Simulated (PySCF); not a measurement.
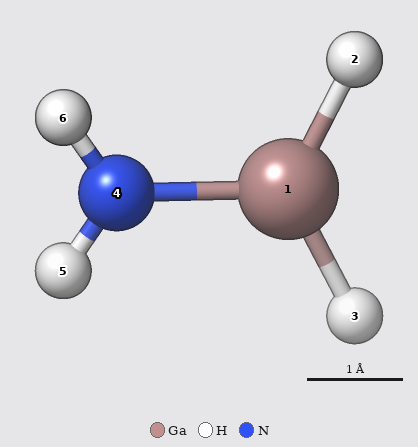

**Figure 1.** The structure as given in the input (ball-and-stick view, seen at a tilt; atoms are numbered from 1 in the order of the input). Sticks mark near contacts. Bond lengths as drawn: Ga–H 1.56 Å, Ga–N 1.81 Å and H–N 1.01 Å.

Single-point calculation, with input and output: GaNH$_{4}$

- system: GaNH$_{4}$
- method: RKS r2SCAN-D4/def2-TZVPP, density fitting (PySCF 2.14.0)

The geometry comes from this level: PBE0-D4/def2-TZVP.

## The input
```python
import json, numpy as np
from pyscf import gto, scf, dft, mp, cc
EV, BOHR = 27.211386245988, 0.529177210903
mol = gto.M(atom="""
Ga -0.964302 0.386371 -0.007828
H -0.882725 1.814250 -0.633939
H -1.917542 -0.768490 -0.449574
N 0.160360 0.034377 1.370248
H 0.200511 -0.846493 1.853634
H 0.819851 0.696517 1.741609
""", basis="def2-tzvpp", charge=0, spin=0, max_memory=7225, verbose=0)
def mean_field(mol, dm=None):
    mf = dft.RKS(mol, xc="r2scan").density_fit()
    mf.conv_tol = 1e-9; mf.grids.level = 4
    mf.kernel(dm0=dm)
    if not mf.converged: mf = mf.newton().run(mf.mo_coeff, mf.mo_occ)
    assert mf.converged
    return mf
def d4(mol):
    from pyscf.dispersion.dftd4 import DFTD4Dispersion
    real = gto.M(atom=[(mol.atom_pure_symbol(i), mol.atom_coord(i)) for i in range(6)], unit='B', charge=mol.charge, spin=None, basis='def2-svp', verbose=0)
    r = DFTD4Dispersion(real, xc="r2scan", atm=True).get_dispersion(grad=True); return r["energy"], r["gradient"]
def energy_and_gradient(mol, dm=None):
    mf = mean_field(mol, dm); e, g = d4(mol)
    return mf, (mf.e_tot + e) * EV, (mf.nuc_grad_method().kernel()[:6] + g) * EV / BOHR
out = {}
mf = mean_field(mol); e = d4(mol)[0]
out.update(energy=(mf.e_tot + e) * EV, converged=True, dispersion=e * EV)
out['s2'] = mf.spin_square()[0]; out['nelec'] = mol.nelec
print(f"Total energy {out['energy']:.6f} eV, <S^2> {out['s2']:.4f}")
json.dump(out, open("out.json", "w"), default=float)
```

Launched with:
```bash
OMP_NUM_THREADS=4 python run.py
```

## Log
```
Total energy -53932.930906 eV, <S^2> 0.0000
```

## Results in brief

- outcome: converged
- total energy: −53932.9309 eV
- dispersion energy: −0.0166 eV
- hardware: 4 threads of Arm Neoverse V1, 23 GiB of memory available, shared host
- wall time: 10 s (CPU time 35 s)
- peak memory: 0.55 GiB
